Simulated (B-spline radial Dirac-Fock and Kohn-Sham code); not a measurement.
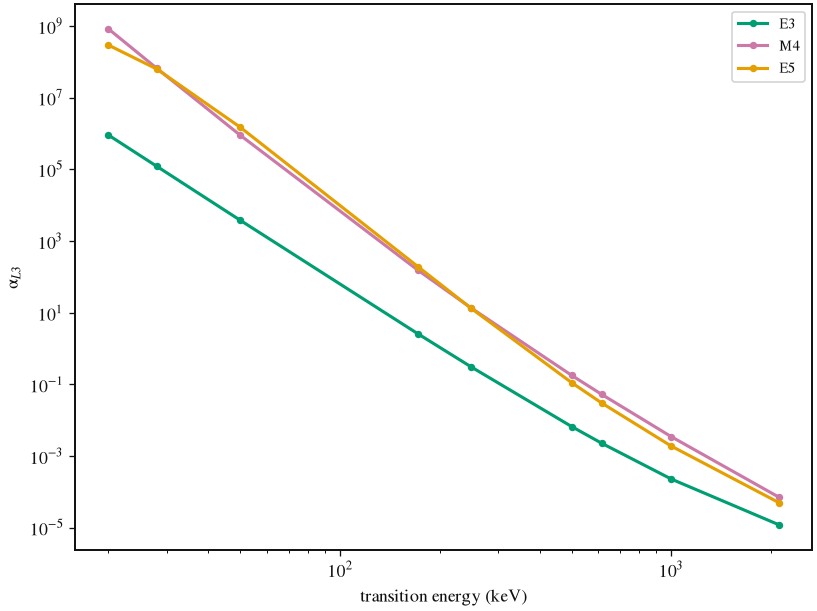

L3-subshell internal conversion coefficients against transition energy, at the marked points and joined by straight lines (also across edges). The figure is for radon (Z = 86). The calculation used a Dirac–Hartree–Slater potential of the neutral atom, no hole, surface-current nucleus (a B-spline radial atomic code).

> How do the multipoles rank at 172 keV?

E5 (191), M4 (152), E3 (2.55).

> Above what energy does an E3 transition emit more photons than L3-subshell conversion electrons?

Between 172 and 249 keV, where α drops through 1.
